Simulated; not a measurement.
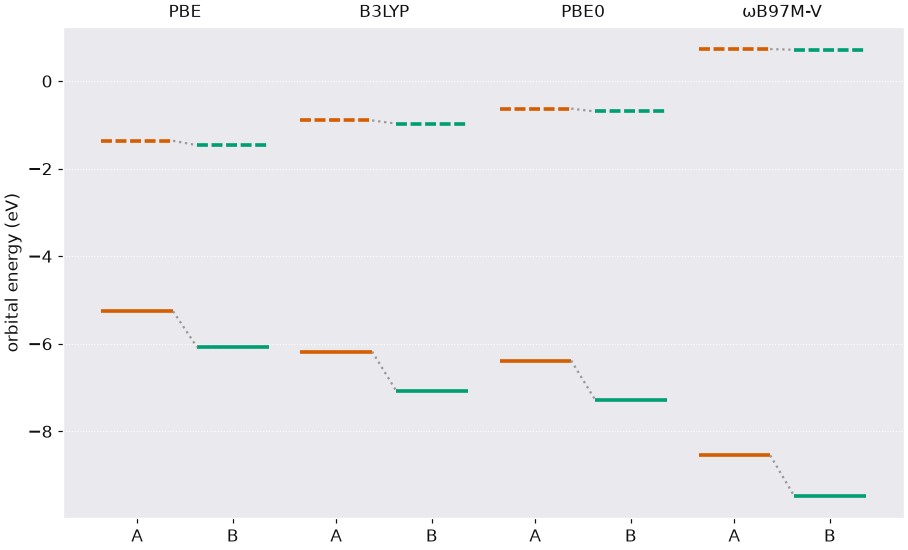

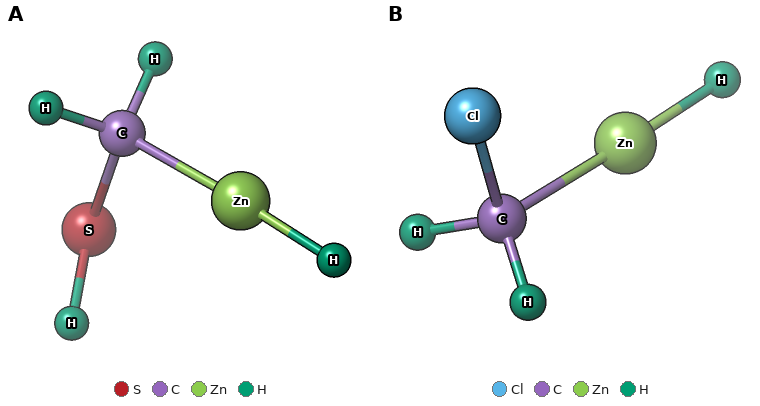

One change: A, CH₄SZn (SMILES S[CH2][ZnH]), becomes B, CH₃ClZn (SMILES Cl[CH2][ZnH]). SH on C is replaced by Cl. HOMO (solid) and LUMO (dashed) computed in def2-TZVPP at PBE0-D4/def2-TZVP geometries, both minima by their frequencies, gas phase. Empty levels above zero depend strongly on the basis.

Question: What does the change do to HOMO and LUMO?

Answer: PBE: the HOMO falls by 0.82 eV, the LUMO falls by 0.10 eV, and the separation goes from 3.89 to 4.61 eV. B3LYP: the HOMO falls by 0.89 eV, the LUMO falls by 0.07 eV, and the separation goes from 5.28 to 6.10 eV. PBE0: the HOMO falls by 0.89 eV, the LUMO falls by 0.06 eV, and the separation goes from 5.75 to 6.58 eV. ωB97M-V: the HOMO falls by 0.92 eV, the LUMO falls by 0.02 eV, and the separation goes from 9.28 to 10.19 eV.

Question: Do the functionals agree on the effect?

Answer: They agree on the direction for both levels; the HOMO shift lies between −0.92 and −0.82 eV and the LUMO shift between −0.10 and −0.02 eV, while the separations themselves differ by up to 5.6 eV between functionals.
